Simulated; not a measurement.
# GaN: single-point calculation

- system: GaN (C2/c, 8 atoms in the cell)
- method: DFT, PBE, plane waves, PAW

The structure was made by a generator, so it may or may not be a known phase.

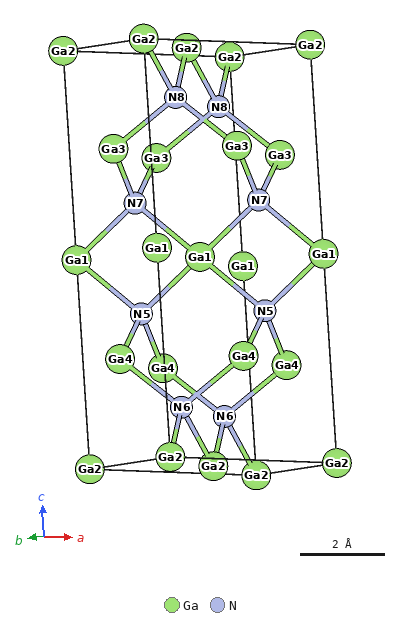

Fig. 1: The structure as given in the input (ball-and-stick view of the cell 2 times as large as that of the calculation, set on its symmetry axes, seen at an oblique angle; atoms are numbered from 1 in the order of the input). Near neighbours in the crystal (not all of them lie inside the picture): Ga has 4 N at 1.95 to 2.05 Å; N has 4 Ga at 1.95 to 2.05 Å.

What the run reported

- outcome: refused by the program
- space group (tolerance 0.01 Å): C2/c (15)
- hardware: 1 thread of Arm Neoverse V1, 24 GiB of memory available, shared host

What went wrong

The input was spoiled on purpose: a keyword of another program (`scf.conv_thr`). The program refused the input: “YAML parse error: error: line 23 column 3: unknown field `conv_thr`, expected one of max_iter, algorithm, n_extra_bands, self_checks, convergence, lower_state_search, omitted_lower_state_checks, lower_solution_reach, mixing, occupations, eigensolver, initial_density, exx --> <input>:23:3 | 21 | scf: 22 | occupations: …”

The input
```yaml
crystal:
  lattice:
    - [2.208791553, -2.185291988, 0.0089331886]
    - [2.208791553, 2.185291988, 0.0089331886]
    - [-0.7499519745, 0.0, 9.975135082]
  atoms:
    - { symbol: Ga, position: [0.0, 0.0, 0.5] }
    - { symbol: Ga, position: [0.0, 0.0, 0.0] }
    - { symbol: Ga, position: [0.5422099299, 0.4577900701, 0.75] }
    - { symbol: Ga, position: [0.4577900701, 0.5422099299, 0.25] }
    - { symbol: "N", position: [0.4744182335, 0.0652027205, 0.3692778628] }
    - { symbol: "N", position: [0.9347972795, 0.5255817665, 0.1307221372] }
    - { symbol: "N", position: [0.5255817665, 0.9347972795, 0.6307221372] }
    - { symbol: "N", position: [0.0652027205, 0.4744182335, 0.8692778628] }
basis:
  ecutwfc: 420
kpoints:
  mp_grid: { grid: [12, 12, 4] }
hamiltonian:
  xc: pbe
scf:
  occupations: { method: gaussian, width: 0.1 }
  conv_thr: 60
  max_iter: 60
output:
  forces: true
  eigenvalues: true
  stress: true
```

Run as:
```bash
dft run input.yaml --threads 1 --pin off --max-ram 2560MiB --backend cpu --events-out ev --progress --plain --runs-dir out
```

The program's output
```
Error: YAML parse error: error: line 23 column 3: unknown field `conv_thr`, expected one of max_iter, algorithm, n_extra_bands, self_checks, convergence, lower_state_search, omitted_lower_state_checks, lower_solution_reach, mixing, occupations, eigensolver, initial_density, exx
  --> <input>:23:3
   |
21 | scf:
22 |   occupations: { method: gaussian, width: 0.1 }
23 |   conv_thr: 60
   |   ^ unknown field `conv_thr`, expected one of max_iter, algorithm, n_extra_bands, self_checks, convergence, lower_state_search, omitted_lower_state_checks, lower_solution_reach, mixing, occupations, eigensolver, initial_density, exx
24 |   max_iter: 60
25 | output:
   |
```

Run time: the run behind this (8 atoms in its input) lasted 0.02 s of wall time on one thread of Arm Neoverse V1. The machine was shared, and the program was a development build.
